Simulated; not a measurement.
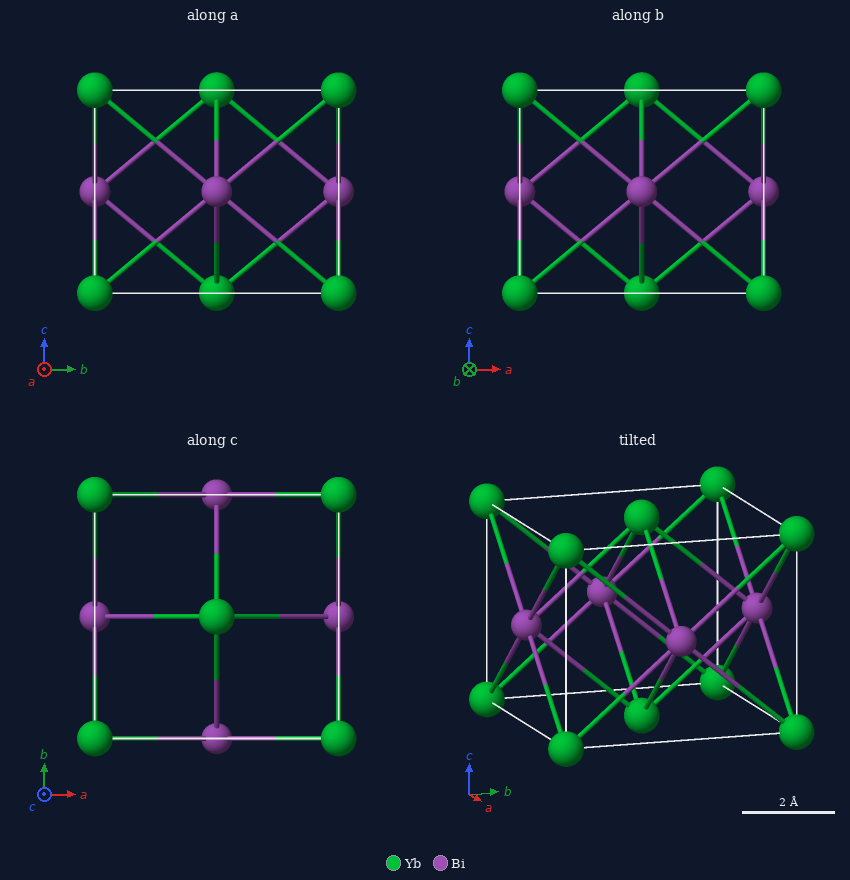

A ball-and-stick picture of a crystal structure, seen along the a axis, along the b axis, along the c axis and slightly off an axis. The outline marks the unit cell.

Lattice parameters: a = 5.3240 Å, b = 5.3240 Å, c = 4.4320 Å, α = 90.000°, β = 90.000°, γ = 90.000°.

### Give the structure in the form of a CIF in P1 with every atom of the cell.

```cif
data_structure
_symmetry_space_group_name_H-M 'P 1'
_symmetry_Int_Tables_number 1
_cell_length_a 5.3240
_cell_length_b 5.3240
_cell_length_c 4.4320
_cell_angle_alpha 90.000
_cell_angle_beta 90.000
_cell_angle_gamma 90.000
_cell_volume 125.62
loop_
_atom_site_label
_atom_site_type_symbol
_atom_site_fract_x
_atom_site_fract_y
_atom_site_fract_z
_atom_site_occupancy
Yb1 Yb 0.0000 0.0000 0.0000 1
Yb2 Yb 0.5000 0.5000 0.0007 1
Bi1 Bi 0.5000 0.0000 0.5003 1
Bi2 Bi 0.0000 0.5000 0.5003 1
```

It derives from a structure type filled with these elements by a generator (whether the compound takes this form wasn't checked). The cell was then set to another volume. It was relaxed at fixed volume with DFT PBE+U, scalar-relativistic, plane waves, PAW.

The PBE+U fixed-volume relaxation behind this (4 atoms in its input) needed 50 s (wall time) on 2 threads of Arm Neoverse V2, with a peak memory of 0.79 GiB. The command was `dft run input.yaml --threads 2 --pin off --max-ram 2662MiB --backend cpu --events-out ev --progress --plain --runs-dir out`. The host was shared with other jobs. The program was a development build.
